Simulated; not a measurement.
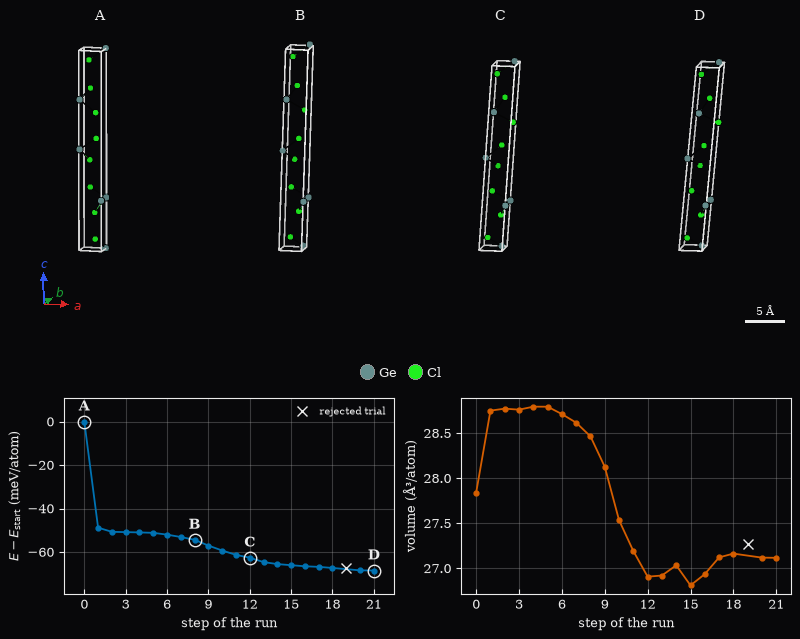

Frames of a relaxation of crystalline GeCl$_{2}$ (a generated structure, set up in P1) (coarse preliminary run), marked on the history of the run. Style: ball-and-stick. Shown: the cell of the calculation, slightly off an axis.

Level of theory: DFT PBE+D3(BJ), scalar-relativistic, plane waves, PAW. Settings: plane-wave cutoff 420 eV; k-point mesh 6 × 6 × 1; occupations gaussian; smearing width 0.1 eV; no spin polarisation; cell and atoms relaxed; force threshold 0.025 eV/Å; at most 60 steps.

Question: What happens along the run?

Answer: The run was cut off at its time limit before the relaxation converged, so the last structure is only a point on the way. Over 20 accepted moves (21 points after the start) the energy falls by 68.5 meV per atom. The largest force component goes from 1.8 to 0.083 eV/Å. The pressure goes from 1.25 to −0.07 GPa. The line search rejected the trial step at point 19 of the run. A Cl atom moves most relative to the cell: 1.47 Å along [3 1 0]. By element the largest moves are Cl 1.47 Å, Ge 1.26 Å. Cell: a 3.842 → 3.988 Å (+3.8 %), b 3.799 → 4.044 Å (+6.5 %), c 26.417 → 24.165 Å (−8.5 %), α 90.1° → 81.0°, β 88.1° → 85.5°, γ 119.9° → 120.6°. Volume −2.6 %. Near-neighbour distances that change, for instance: Cl–Ge 2.511 → 3.012 Å, Cl–Ge 2.541 → 3.024 Å, Cl–Ge 2.889 → 2.463 Å, Cl–Ge 2.587 → 2.973 Å. Among the angles between lasting bonds that change: Cl–Ge–Cl 87.9° → 96.3°, Ge–Cl–Ge 91.7° → 99.8°, Cl–Ge–Cl 91.7° → 99.8°. The space group stays P1 (No. 1). The run took 5.5 min on 1 thread of AMD EPYC 9R45 96-Core Processor (Zen 5) (shared host), peak memory 0.85 GiB. From step 0 to 8: a Cl atom moves most (0.83 Å), volume +2.2 %, energy −54.4 meV per atom. From step 8 to 12: a Cl atom moves most (0.55 Å), volume −5.5 %, energy −8.2 meV per atom. From step 12 to 21: a Ge atom moves most (0.57 Å), volume +0.8 %, energy −5.9 meV per atom.

```json
{"step": "0", "E − E(0), meV/atom": "0.00", "largest force component, eV/Å": "1.8165", "pressure, GPa": "1.25", "volume, Å³/atom": "27.841", "note": ""}
{"step": "1", "E − E(0), meV/atom": "-48.80", "largest force component, eV/Å": "0.1684", "pressure, GPa": "0.24", "volume, Å³/atom": "28.750", "note": ""}
{"step": "2", "E − E(0), meV/atom": "-50.73", "largest force component, eV/Å": "0.0267", "pressure, GPa": "-0.05", "volume, Å³/atom": "28.772", "note": ""}
{"step": "3", "E − E(0), meV/atom": "-50.85", "largest force component, eV/Å": "0.0228", "pressure, GPa": "-0.05", "volume, Å³/atom": "28.761", "note": ""}
{"step": "4", "E − E(0), meV/atom": "-51.00", "largest force component, eV/Å": "0.0110", "pressure, GPa": "-0.03", "volume, Å³/atom": "28.794", "note": ""}
{"step": "5", "E − E(0), meV/atom": "-51.19", "largest force component, eV/Å": "0.0194", "pressure, GPa": "-0.01", "volume, Å³/atom": "28.794", "note": ""}
{"step": "6", "E − E(0), meV/atom": "-52.02", "largest force component, eV/Å": "0.0364", "pressure, GPa": "0.05", "volume, Å³/atom": "28.712", "note": ""}
{"step": "7", "E − E(0), meV/atom": "-53.11", "largest force component, eV/Å": "0.0433", "pressure, GPa": "0.08", "volume, Å³/atom": "28.617", "note": ""}
{"step": "8", "E − E(0), meV/atom": "-54.40", "largest force component, eV/Å": "0.0556", "pressure, GPa": "0.10", "volume, Å³/atom": "28.464", "note": ""}
{"step": "9", "E − E(0), meV/atom": "-57.05", "largest force component, eV/Å": "0.0478", "pressure, GPa": "0.02", "volume, Å³/atom": "28.127", "note": ""}
{"step": "10", "E − E(0), meV/atom": "-59.32", "largest force component, eV/Å": "0.0648", "pressure, GPa": "0.05", "volume, Å³/atom": "27.534", "note": ""}
{"step": "11", "E − E(0), meV/atom": "-61.33", "largest force component, eV/Å": "0.0943", "pressure, GPa": "0.00", "volume, Å³/atom": "27.192", "note": ""}
{"step": "12", "E − E(0), meV/atom": "-62.62", "largest force component, eV/Å": "0.1919", "pressure, GPa": "-0.26", "volume, Å³/atom": "26.907", "note": ""}
{"step": "13", "E − E(0), meV/atom": "-64.65", "largest force component, eV/Å": "0.0907", "pressure, GPa": "-0.05", "volume, Å³/atom": "26.920", "note": ""}
{"step": "14", "E − E(0), meV/atom": "-65.56", "largest force component, eV/Å": "0.0430", "pressure, GPa": "0.07", "volume, Å³/atom": "27.034", "note": ""}
{"step": "15", "E − E(0), meV/atom": "-66.07", "largest force component, eV/Å": "0.0554", "pressure, GPa": "0.05", "volume, Å³/atom": "26.810", "note": ""}
{"step": "16", "E − E(0), meV/atom": "-66.57", "largest force component, eV/Å": "0.0575", "pressure, GPa": "0.07", "volume, Å³/atom": "26.936", "note": ""}
{"step": "17", "E − E(0), meV/atom": "-66.84", "largest force component, eV/Å": "0.0628", "pressure, GPa": "-0.15", "volume, Å³/atom": "27.121", "note": ""}
{"step": "18", "E − E(0), meV/atom": "-67.34", "largest force component, eV/Å": "0.0672", "pressure, GPa": "-0.16", "volume, Å³/atom": "27.163", "note": ""}
{"step": "19", "E − E(0), meV/atom": "-67.29", "largest force component, eV/Å": "0.1543", "pressure, GPa": "-0.04", "volume, Å³/atom": "27.265", "note": "rejected"}
{"step": "20", "E − E(0), meV/atom": "-68.45", "largest force component, eV/Å": "0.0613", "pressure, GPa": "-0.01", "volume, Å³/atom": "27.119", "note": ""}
{"step": "21", "E − E(0), meV/atom": "-68.51", "largest force component, eV/Å": "0.0834", "pressure, GPa": "-0.07", "volume, Å³/atom": "27.117", "note": ""}
```
